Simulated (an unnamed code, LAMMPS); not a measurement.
# Amorphous TiO2 at 3.34 g/cm^3 (84 atoms): geometry optimisation, part 2 of 4

Aim: bring amorphous TiO2 at 3.34 g/cm^3 (84 atoms) to a nearby minimum of the energy and see what moves.

unnamed code; Kohn-Sham DFT, PBE, PAW (set soft_2), plane waves.

The cell: 28 Ti and 56 O. The quench rate of 50 K/ps is orders of magnitude faster than experiment. The network of bonds at the start is that of the classical potential that made the cell. Only the Γ point is sampled in the main run, in a cell whose shortest periodic width is 10 Å.

So far. Step 3 (Single point at the start): Neighbours are counted within 2.64 Å (O-Ti).

## (4) Relaxation

The atoms are relaxed in the fixed cell, aiming at the force tolerance of the input.

File input.yaml:

```yaml
crystal:
  lattice:
    - [10.3626, 0.0, 0.0]
    - [0.0, 10.3626, 0.0]
    - [0.0, 0.0, 10.3626]
  atoms:
    [... the 84 atom lines of step 3 ...]
kpoints:
  mp_grid: { grid: [1, 1, 1] }
hamiltonian:
  xc: pbe
scf:
  occupations: { method: fermi_dirac, width: 0.025 }
output:
  forces: true
relax:
  f_tol: 0.04
  max_steps: 250
```

Command:

```
> dft run input.yaml --threads 4 --pin off --max-ram 8192MiB --backend cpu --events-out ev --progress --plain --runs-dir out
```

Numbers of over 12 decimals in the logs are rounded to 6 here.

What it wrote:

```text
[...]
Crystal: 84 atoms, lattice volume = 1112.772 Å³
Basis set: ecut = 420 eV, 21823 PW (Γ), exchange–correlation on 144×144×144 points (8 copies of the dense FFT grid, shifted against one another)
Bands: 420, of which v1, the nominal top of the filled ones, is band 336 counted from 1 (335 counted from 0)
Symmetry: 1 space group operations
[...]
k-points: 1
[...]
SCF iter   1: F=—  HF=-101871.881662 eV  |F-HF|=—  |Δ(HF+E_count)|=         —  Δρ=4.32e-3  dr2=1.99e-1  ethr=1.77e-3  ⟨swp⟩=4.0  Hψ=1535  notcnv=0  defer=42
[...]
SCF iter   7: F=-101871.871758 eV  HF=-101871.871757 eV  |F-HF|=1.11e-6  |Δ(HF+E_count)|=   3.01e-5  Δρ=4.75e-5  dr2=2.96e-5  ethr=5.95e-9  ⟨swp⟩=2.0  Hψ=1417  notcnv=0
SCF 1 converged in 7 iterations: F = -101871.871758 eV  dr2 = 2.96e-5
[...]
relax step   1: F+E_penalty+E_count = -101871.87175812 eV  Δ(F+E_penalty+E_count) = +0.000e0 eV  max|allowed force component| = 2.147e0 eV/Å  Δτ_max = 0.0000 Å  (7 SCF iters, dr2 threshold 4.00e-5 eV, accepted)
[...]
relax step   2: F+E_penalty+E_count = -101873.88377435 eV  Δ(F+E_penalty+E_count) = -2.012e0 eV  max|allowed force component| = 1.084e0 eV/Å  Δτ_max = 0.1216 Å  (7 SCF iters, dr2 threshold 1.00e-4 eV, accepted)
[...]
relax step   3: F+E_penalty+E_count = -101874.59255367 eV  Δ(F+E_penalty+E_count) = -7.088e-1 eV  max|allowed force component| = 4.342e-1 eV/Å  Δτ_max = 0.1190 Å  (7 SCF iters, dr2 threshold 7.34e-5 eV, accepted)
relax step   4: F+E_penalty+E_count = -101874.89985033 eV  Δ(F+E_penalty+E_count) = -3.073e-1 eV  max|allowed force component| = 2.304e-1 eV/Å  Δτ_max = 0.2000 Å  (8 SCF iters, dr2 threshold 3.02e-5 eV, accepted)
relax step   5: F+E_penalty+E_count = -101875.01148926 eV  Δ(F+E_penalty+E_count) = -1.116e-1 eV  max|allowed force component| = 3.508e-1 eV/Å  Δτ_max = 0.2000 Å  (9 SCF iters, dr2 threshold 8.52e-6 eV, accepted)
relax step   6: F+E_penalty+E_count = -101875.04778281 eV  Δ(F+E_penalty+E_count) = -3.629e-2 eV  max|allowed force component| = 1.202e-1 eV/Å  Δτ_max = 0.0398 Å  (7 SCF iters, dr2 threshold 3.46e-5 eV, accepted)
relax step   7: F+E_penalty+E_count = -101875.09103167 eV  Δ(F+E_penalty+E_count) = -4.325e-2 eV  max|allowed force component| = 2.704e-1 eV/Å  Δτ_max = 0.2000 Å  (10 SCF iters, dr2 threshold 1.70e-6 eV, accepted)
relax step   8: F+E_penalty+E_count = -101875.12038215 eV  Δ(F+E_penalty+E_count) = -2.935e-2 eV  max|allowed force component| = 1.528e-1 eV/Å  Δτ_max = 0.0462 Å  (7 SCF iters, dr2 threshold 8.60e-6 eV, accepted)
relax step   9: F+E_penalty+E_count = -101875.20825509 eV  Δ(F+E_penalty+E_count) = -8.787e-2 eV  max|allowed force component| = 1.905e-1 eV/Å  Δτ_max = 0.2000 Å  (9 SCF iters, dr2 threshold 7.45e-6 eV, accepted)
relax step  10: F+E_penalty+E_count = -101875.22928504 eV  Δ(F+E_penalty+E_count) = -2.103e-2 eV  max|allowed force component| = 4.649e-1 eV/Å  Δτ_max = 0.1908 Å  (9 SCF iters, dr2 threshold 1.16e-5 eV, accepted)
relax step  11: F+E_penalty+E_count = -101875.31731025 eV  Δ(F+E_penalty+E_count) = -8.803e-2 eV  max|allowed force component| = 3.706e-1 eV/Å  Δτ_max = 0.2000 Å  (7 SCF iters, dr2 threshold 1.00e-4 eV, accepted)
relax step  12: F+E_penalty+E_count = -101875.33480236 eV  Δ(F+E_penalty+E_count) = -1.749e-2 eV  max|allowed force component| = 2.184e-1 eV/Å  Δτ_max = 0.0715 Å  (6 SCF iters, dr2 threshold 8.73e-5 eV, accepted)
relax step  13: F+E_penalty+E_count = -101875.24748456 eV  Δ(F+E_penalty+E_count) = +8.732e-2 eV  max|allowed force component| = 3.200e-1 eV/Å  Δτ_max = 0.2000 Å  (8 SCF iters, dr2 threshold 1.66e-5 eV, rejected (line search))
relax step  14: F+E_penalty+E_count = -101875.34450662 eV  Δ(F+E_penalty+E_count) = -9.704e-3 eV  max|allowed force component| = 7.412e-2 eV/Å  Δτ_max = 0.0261 Å  (12 SCF iters, accepted)
relax step  15: F+E_penalty+E_count = -101875.34438858 eV  Δ(F+E_penalty+E_count) = +1.180e-4 eV  max|allowed force component| = 4.228e-2 eV/Å  Δτ_max = 0.0303 Å  (10 SCF iters, rejected (line search))
[...]
relax step  16: F+E_penalty+E_count = -101875.34636823 eV  Δ(F+E_penalty+E_count) = -1.862e-3 eV  max|allowed force component| = 2.971e-2 eV/Å  Δτ_max = 0.0106 Å  (9 SCF iters, accepted)
SCF converged after 9 iterations
Free energy (F): -101875.346368 eV
[...]
Internal energy: -101875.346368 eV  (E = F + TS)
E sigma→0 (E₀):  -101875.346368 eV
Fermi energy:    6.654191 eV
[...]
--- Forces (eV/Å), atoms counted from 1 ---
  atom   1  Ti     0.00762641    -0.01435709    -0.00400802
  atom   2  Ti    -0.00512433     0.00032302    -0.00190907
  atom   3  Ti    -0.00741572     0.00684284    -0.00029725
  atom   4  Ti    -0.00443351    -0.00053308    -0.01175346
  atom   5  Ti     0.01600036    -0.00371416    -0.00517033
  atom   6  Ti    -0.00343778     0.01157876    -0.01380028
  atom   7  Ti    -0.02353241     0.00439603     0.00017201
  atom   8  Ti     0.00352661    -0.02970863    -0.01698919
  atom   9  Ti    -0.00527374    -0.00043094     0.00615623
  atom  10  Ti    -0.00123786     0.01110924     0.01233921
  atom  11  Ti    -0.00518054     0.00860786    -0.00311850
  atom  12  Ti     0.01485846     0.00652538     0.00882053
  atom  13  Ti    -0.00729681     0.01320911     0.00208665
  atom  14  Ti    -0.00164835    -0.01988511    -0.00241717
[...]
atom  83  O      0.00410797     0.00217551     0.00534427
  atom  84  O      0.00801886     0.00131067     0.00442285
  max |Σ_I F_I| component: 1.41e-4 eV/Å
--- Relaxed structure (16 steps of the walk, 14 accepted, 0 SCFs on fresh bases) ---
  F+E_penalty+E_count = -101875.34636823 eV   max|allowed force component| = 2.971e-2 eV/Å
  atoms:
    - { symbol: Ti, position: [0.349587, 0.790869, 0.580572] }
    - { symbol: Ti, position: [0.786717, 0.051189, 0.142872] }
    - { symbol: Ti, position: [0.732117, 0.750515, 0.011292] }
    - { symbol: Ti, position: [0.026173, 0.880559, 0.495807] }
[...]
- { symbol: O, position: [0.306939, 0.097935, 0.389849] }
```

Wall time 3.3 min (4 threads of Arm Neoverse V1, shared host); peak memory 1.5 GiB.

Step by step:

```tsv
step	energy less that of the first step (eV)	largest force component (eV/Å)
1	0.0000	2.1474
2	-2.0120	1.0839
3	-2.7208	0.4342
4	-3.0281	0.2304
5	-3.1397	0.3508
6	-3.1760	0.1202
7	-3.2193	0.2704
8	-3.2486	0.1528
9	-3.3365	0.1905
10	-3.3575	0.4649
11	-3.4456	0.3706
12	-3.4630	0.2184
13	-3.3757	0.3200
14	-3.4727	0.0741
15	-3.4726	0.0423
16	-3.4746	0.0297
```

Relaxation steps 13, 15 were tried and not accepted.

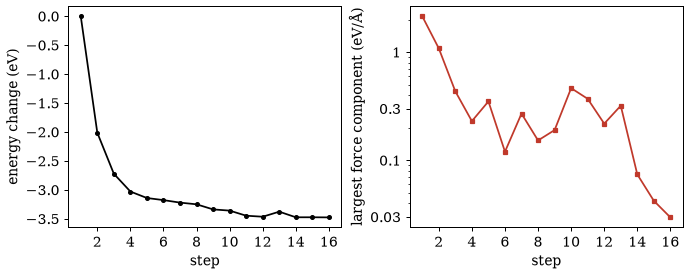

Energy and largest force along the relaxation.

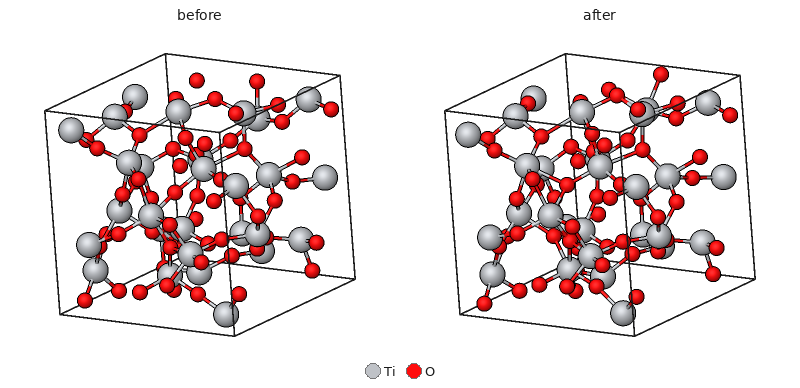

The structure before and after the relaxation, drawn at the same scale. Bonds to atoms that aren't drawn are left out.

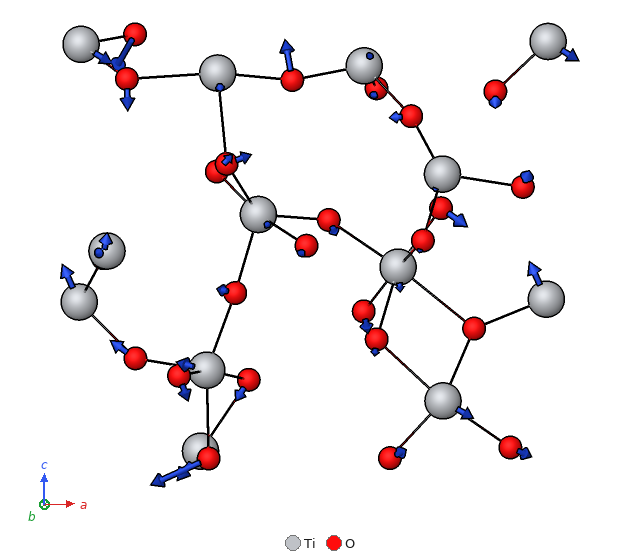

Displacements in the relaxation, exaggerated; the longest in the cell stands for 0.78 Å. Drawn is a slice 4 Å thick, seen along the normal of the ac plane.

The atoms that moved most (Å):

```tsv
atom	dx	dy	dz	length
O56	-0.657	0.268	-0.329	0.783
O42	-0.201	0.543	-0.465	0.743
Ti26	0.167	-0.490	0.410	0.661
O60	0.272	-0.244	0.435	0.568
O77	0.014	0.425	0.259	0.497
O38	-0.413	-0.031	0.244	0.481
O55	-0.066	0.176	0.418	0.459
O34	-0.274	-0.203	0.287	0.446
```

The relaxation changed the energy by -41.4 meV/atom, and atoms moved by 0.28 Å r.m.s., 0.78 Å at most.

## (5) Structure statistics after relaxation

Bonds before and after, by the cutoffs listed below:

```tsv
pair	bonds before	bonds after	mean before (Å)	mean after (Å)	spread before (Å)	spread after (Å)
O-Ti	128	136	1.866	1.921	0.128	0.162
```

Density 3.34 g/cm³, 13.25 Å³ an atom.

g(r), total and by pair (bins of 0.2 Å):

```tsv
r (Å)	total	O-O	O-Ti	Ti-Ti
1.70	0.83	0.00	1.88	0.00
1.90	3.17	0.00	7.11	0.00
2.10	0.51	0.00	1.15	0.00
2.30	0.14	0.00	0.31	0.00
2.50	0.24	0.44	0.09	0.00
2.70	1.18	2.45	0.20	0.00
2.90	1.67	3.58	0.03	0.53
3.10	0.95	1.48	0.35	1.27
3.30	0.85	0.93	0.51	1.86
3.50	1.01	0.58	0.76	3.75
3.70	0.98	0.64	1.36	0.83
3.90	1.00	0.83	1.34	0.30
4.10	0.94	0.54	1.34	0.95
4.30	1.06	0.52	1.61	1.04
4.50	1.18	0.81	1.63	0.78
4.70	0.98	0.81	1.13	1.01
4.90	0.89	1.02	0.76	0.89
5.10	1.07	1.33	0.84	0.95
```

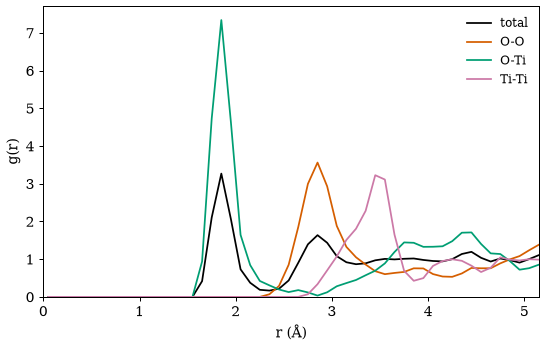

Pair distribution functions, lightly smoothed.

Bonds by pair of elements; cutoffs follow the first minimum of g(r), held within bounds set by covalent radii, and pairs that aren't listed don't count as bonded:

```tsv
pair A-B	cutoff (Å)	bonds	mean length (Å)	spread (Å)	shortest (Å)	B about A	A about B
O-Ti	2.64	136	1.92	0.162	1.76	2.43	4.86
```

How many atoms have how many bonded neighbours:

```tsv
element	mean	2	3	4	5	6
O	2.43	33	22	1	0	0
Ti	4.86	0	0	8	16	4
```

Bond angles, per cent of each kind in bins of 5°:

```tsv
angle (°)	O-Ti-O	Ti-O-Ti
65–70	0.7	0.0
70–75	3.0	0.0
75–80	6.7	0.0
80–85	6.3	0.0
85–90	9.0	1.0
90–95	9.7	7.6
95–100	10.4	4.8
100–105	14.6	10.5
105–110	9.0	3.8
110–115	6.3	3.8
115–120	4.1	5.7
120–125	4.9	7.6
125–130	1.5	17.1
130–135	1.5	8.6
135–140	0.4	8.6
140–145	0.4	3.8
145–150	0.0	4.8
150–155	2.2	3.8
155–160	2.2	1.9
160–165	1.9	2.9
165–170	2.6	1.0
170–175	1.9	1.0
175–180	0.7	1.9
```

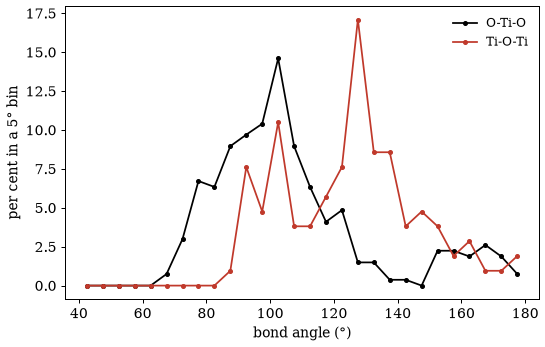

Distributions of the most common bond angles.

Bond angles (no mean is given where the spread exceeds 20°):

```tsv
angle	count	mean (°)	spread (°)
O-Ti-O	268	-	-
Ti-O-Ti	105	-	-
```

Bond length by coordination (bonds to H left out):

```tsv
element	coordination	atoms	mean bond length (Å)
O	2	33	1.82
O	3	22	2.00
O	4	1	2.13
Ti	4	8	1.83
Ti	5	16	1.93
Ti	6	4	2.01
```

Rings of the network by King's shortest-path rule, up to 12 atoms, one path for each pair of neighbours; H, halogens, alkali and alkaline-earth atoms are left out, and the last column divides by all other atoms, bonded or not:

```tsv
ring size (atoms)	rings	per network atom
4	14	0.167
6	19	0.226
8	46	0.548
10	58	0.69
12	9	0.107
```

First main peaks of g(r), for some of the pairs, lie near 2.8 Å (O-O), 1.9 Å (O-Ti) and 3.5 Å (Ti-Ti). By these cutoffs 59 % of O atoms have 2 and 57 % of Ti atoms have 5 bonded neighbours. Bonds at O atoms with 2 neighbours average 1.82 Å, against 2.00 Å at those with 3. Rings of 10 atoms are the most common (40 % of those counted); sizes run from 4 to 12, where the search stops.

[end of part 2 of 4]

[Logs are printed without paths, hosts, clocks, repeated set-up lines and the standing remarks that a program may print on its own settings, such as how far it seeks lower states.]

[Hosts, paths, dates, database ids (printed as entryN), source tags and the programs' standing remarks are cut or masked in the printed files.]
